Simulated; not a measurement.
# Energy and gradient calculation, with input and output: C₄H₉Cl

The run: energy and gradient calculation of C₄H₉Cl. Method and program: PBE/def2-TZVP, RKS.

The geometry comes from this level: PBE0-D4/def2-TZVP. Figures and captions count atoms from 1; the log counts them from 0 in places.

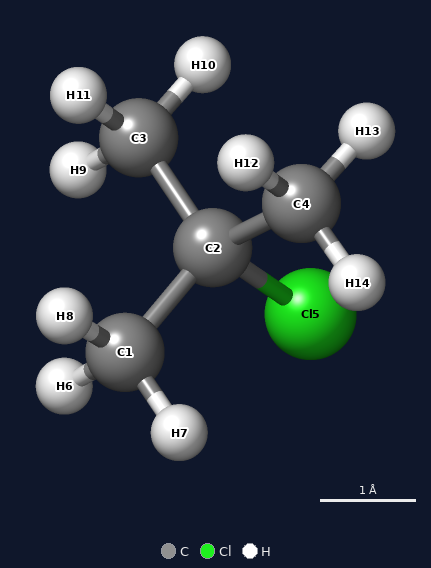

**Figure 1.** The structure as given in the input (ball-and-stick view, seen at an oblique angle; atoms are numbered from 1 in the order of the input). Bond lengths as drawn: C–C 1.52 Å, C–Cl 1.82 Å and C–H 1.09 Å.

**The input**
```yaml
crystal:
  periodic: [false, false, false]
  atoms:
    - {symbol: C, position_ang: [-1.325910, 0.550750, 0.216490]}
    - {symbol: C, position_ang: [0.118880, 0.274420, -0.149880]}
    - {symbol: C, position_ang: [0.968360, 0.029210, 1.081490]}
    - {symbol: C, position_ang: [0.233390, -0.866490, -1.141460]}
    - {symbol: Cl, position_ang: [0.766190, 1.768450, -0.965930]}
    - {symbol: H, position_ang: [-1.400450, 1.399320, 0.897950]}
    - {symbol: H, position_ang: [-1.919640, 0.767030, -0.672740]}
    - {symbol: H, position_ang: [-1.750110, -0.328540, 0.710670]}
    - {symbol: H, position_ang: [0.912000, 0.874080, 1.769260]}
    - {symbol: H, position_ang: [2.013220, -0.127740, 0.810070]}
    - {symbol: H, position_ang: [0.607350, -0.864120, 1.600060]}
    - {symbol: H, position_ang: [-0.146780, -1.785000, -0.684180]}
    - {symbol: H, position_ang: [1.272490, -1.029390, -1.430860]}
    - {symbol: H, position_ang: [-0.348990, -0.661980, -2.040930]}
basis:
  gaussian:
    orbitals: def2-TZVP
    final_grid: {core_spheres: 5, valence_spheres: 4, degree: 17}
hamiltonian:
  xc: pbe
output: {forces: true, orbitals: {seedname: orbitals}}
```

Machine: 1 thread of Arm Neoverse V1, 24 GiB of memory available, shared host.

Launched with:
```bash
dft run in.yaml --threads 1 --pin off --max-ram 3480MiB --events-out events.jsonl --progress --plain --runs-dir runs
```

**Log**
```
Functional definition: PBE
  name "PBE"
  parameter kappa = 0.804
  parameter beta = 0.06672455060314922
  exchange = pbe_x(kappa = kappa, mu = beta*pi^2/3)
  correlation = pbe_c(beta = beta)
1372 factors; their error is unknown
mean field evaluation 1: about -16789.6210 eV, gradient 9.0e1 eV
mean field evaluation 2: about -16747.0906 eV, gradient 1.5e2 eV
mean field evaluation 4: about -16808.2971 eV, gradient 1.5e1 eV
mean field evaluation 8: about -16808.8173 eV, gradient 2.6e-1 eV
mean field evaluation 16: about -16808.7693 eV, gradient 1.0e-3 eV
mean field -16808.76928724 eV, -617.7108779130 hartree, gradient 2.4e-5 eV, S^2 0.000000; 0 other end points of the search recorded, 0 dependent functions left out
the calculation of the forces begins
reference -16808.76930951 eV, -617.7108787315 hartree; 25, 25 occupied and 190, 190 virtual orbitals, 1372 factors
Total energy: -16808.76930951 eV, -617.7108787315 hartree
Atom 0 at    -1.325910     0.550750     0.216490 Å, force    -0.040366     0.006643     0.010491 eV/Å
Atom 1 at     0.118880     0.274420    -0.149880 Å, force     0.023272    -0.049460     0.012195 eV/Å
Atom 2 at     0.968360     0.029210     1.081490 Å, force     0.023760    -0.003659     0.002469 eV/Å
Atom 3 at     0.233390    -0.866490    -1.141460 Å, force     0.018757    -0.008944    -0.010829 eV/Å
Atom 4 at     0.766190     1.768450    -0.965930 Å, force     0.155483     0.357681    -0.195538 eV/Å
Atom 5 at    -1.400450     1.399320     0.897950 Å, force    -0.042821     0.196702     0.174587 eV/Å
Atom 6 at    -1.919640     0.767030    -0.672740 Å, force    -0.167599     0.044770    -0.202199 eV/Å
Atom 7 at    -1.750110    -0.328540     0.710670 Å, force    -0.107277    -0.202737     0.117127 eV/Å
Atom 8 at     0.912000     0.874080     1.769260 Å, force    -0.036747     0.180754     0.178646 eV/Å
Atom 9 at     2.013220    -0.127740     0.810070 Å, force     0.265358    -0.047700    -0.023357 eV/Å
Atom 10 at     0.607350    -0.864120     1.600060 Å, force    -0.077760    -0.202830     0.140536 eV/Å
Atom 11 at    -0.146780    -1.785000    -0.684180 Å, force    -0.094868    -0.223790     0.088232 eV/Å
Atom 12 at     1.272490    -1.029390    -1.430860 Å, force     0.241972    -0.076294    -0.094681 eV/Å
Atom 13 at    -0.348990    -0.661980    -2.040930 Å, force    -0.161165     0.028862    -0.197679 eV/Å
Dipole moment:    -0.155149    -0.358068     0.195588 e Å
```

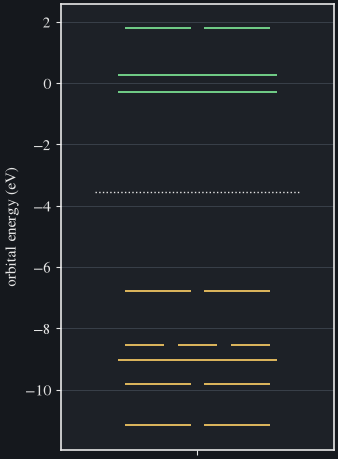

**Figure 2.** Orbital energies near the frontier; the dotted line parts filled from empty levels, and levels within 0.02 eV of each other stand side by side. Highest filled −6.80 eV, lowest empty −0.28 eV, 6.52 eV apart.

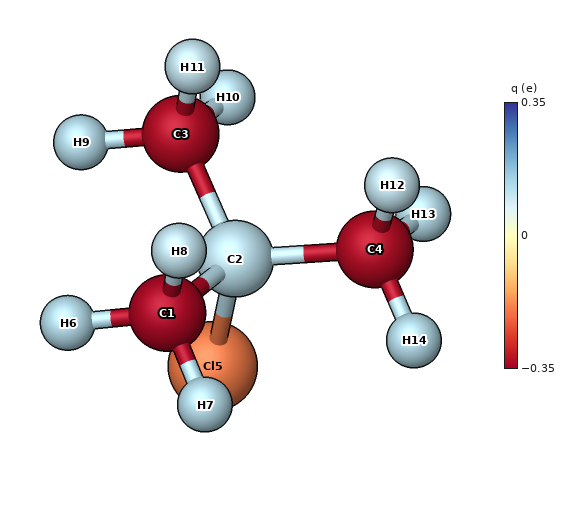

**Figure 3.** Mulliken charges, as the colour of each atom (ball-and-stick view, seen at a tilt; atoms are numbered from 1 in the order of the input). By element: C −0.33 to +0.11, Cl −0.19 and H +0.11 to +0.12 e.

**Results in brief**

- outcome: converged
- total energy: −617.710879 hartree
- basis functions: 215
- largest force: 0.436 eV/Å
- SCF solution under orbital rotations: stable
- HOMO: −6.80 eV
- LUMO: −0.28 eV
- dipole moment: 2.10 D
- wall time: 5.1 s
- peak memory: 0.25 GiB
